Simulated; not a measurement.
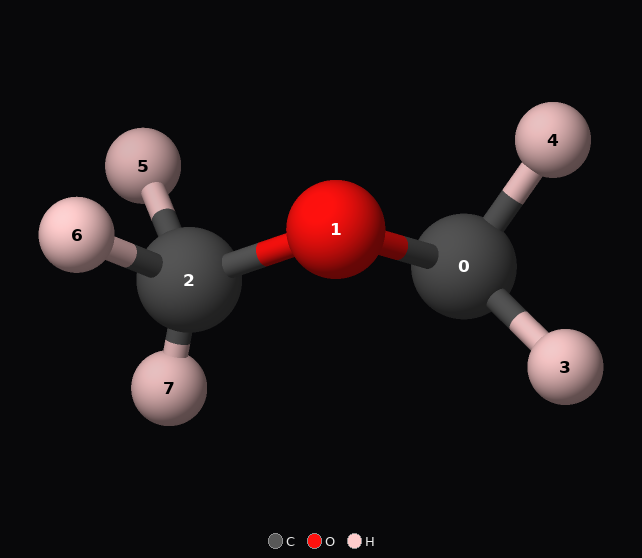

Starting geometry of the run. Atoms are numbered from 0, in the order of the input.

The calculation was set up as follows.

```yaml
crystal:
  periodic: [false, false, false]
  atoms:
    - {symbol: C, position_ang: [-1.003323, 0.700054, -0.337126]}
    - {symbol: O, position_ang: [0.271961, 0.031848, -0.749010]}
    - {symbol: C, position_ang: [0.579136, -0.485872, 0.595001]}
    - {symbol: H, position_ang: [-1.853038, 0.208922, -1.142125]}
    - {symbol: H, position_ang: [-0.867267, 1.766579, -0.930393]}
    - {symbol: H, position_ang: [1.091466, 0.393105, 1.370840]}
    - {symbol: H, position_ang: [1.731361, -0.963029, 0.288317]}
    - {symbol: H, position_ang: [0.095363, -1.136633, 0.990525]}
basis:
  gaussian: {orbitals: def2-SVP}
total_charge: -1
hamiltonian: {xc: pbe0, dispersion: d4}
relax: {f_tol: 0.2, max_steps: 30, max_displacement: 0.5}
```

Command:

```sh
dft run in.yaml --threads 2 --pin off --events-out ev --progress --plain --max-ram 3481MiB
```

Result (its end):

```
752 factors; integrals over basis functions are off by at most 7.3e-4 eV
mean field -4191.40842113 eV, -154.0314184380 hartree, gradient 4.1e-5 eV, S^2 0.000000; 1 other end points of the search recorded, 0 dependent functions left out
the calculation of the forces begins
reference -4191.40844380 eV, -154.0314192709 hartree; 13, 13 occupied and 54, 54 virtual orbitals, 752 factors
Total energy: -4191.50530137 eV, -154.0349787212 hartree
Atom 0 at    -1.061461     0.720383    -0.399069 Å, force    -0.033790     0.068052     0.046525 eV/Å
Atom 1 at     0.228454     0.024615    -0.643245 Å, force    -0.047806     0.006618    -0.142504 eV/Å
Atom 2 at     0.756609    -0.443383     0.522418 Å, force    -0.106623    -0.051973     0.045347 eV/Å
Atom 3 at    -1.754096     0.251332    -1.157572 Å, force     0.041931    -0.015167    -0.012082 eV/Å
Atom 4 at    -0.898947     1.737364    -0.867745 Å, force     0.012139    -0.046026     0.015629 eV/Å
Atom 5 at     1.010832     0.361801     1.256255 Å, force     0.001085    -0.010243     0.050685 eV/Å
Atom 6 at     1.694235    -1.002317     0.298431 Å, force     0.072736    -0.023753     0.004301 eV/Å
Atom 7 at     0.070034    -1.134821     1.076556 Å, force     0.060327     0.072491    -0.007901 eV/Å
Dipole moment:     0.688324    -0.389118     0.065430 e Å
```

The run converged.

Run time: the calculation behind this (8 atoms in its input) needed 4.8 s (wall time) on 2 threads of Arm Neoverse V2. The host was shared, so the time is rough. The program was a development build.
